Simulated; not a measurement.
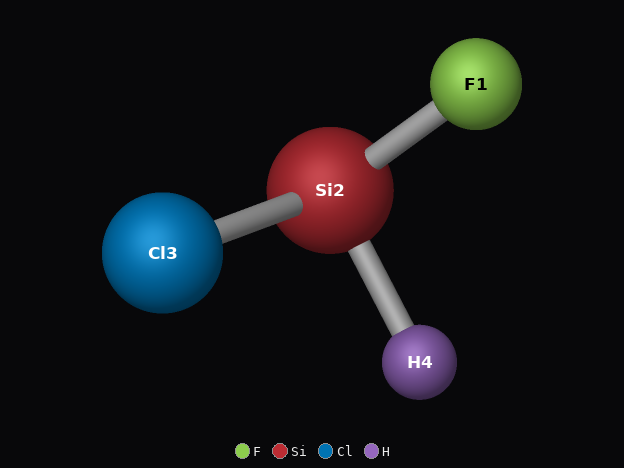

The atoms are numbered. State: charge −1, singlet. Computed geometry: PBE0-D4/def2-TZVPD optimisation. No frequency run is at hand to confirm it as a minimum.

Give these bond angles: F1–Si2–Cl3, F1–Si2–H4, Cl3–Si2–H4.

```json
{"angle": "F1–Si2–Cl3", "degrees": "98.1"}
{"angle": "F1–Si2–H4", "degrees": "96.0"}
{"angle": "Cl3–Si2–H4", "degrees": "92.4"}
```

Time and hardware: the PBE0-D4/def2-TZVPD relaxation behind this (4 atoms in its input) took 14 s on 2 threads of Arm Neoverse V1. The host was shared, so the time is rough. The program was a development build.
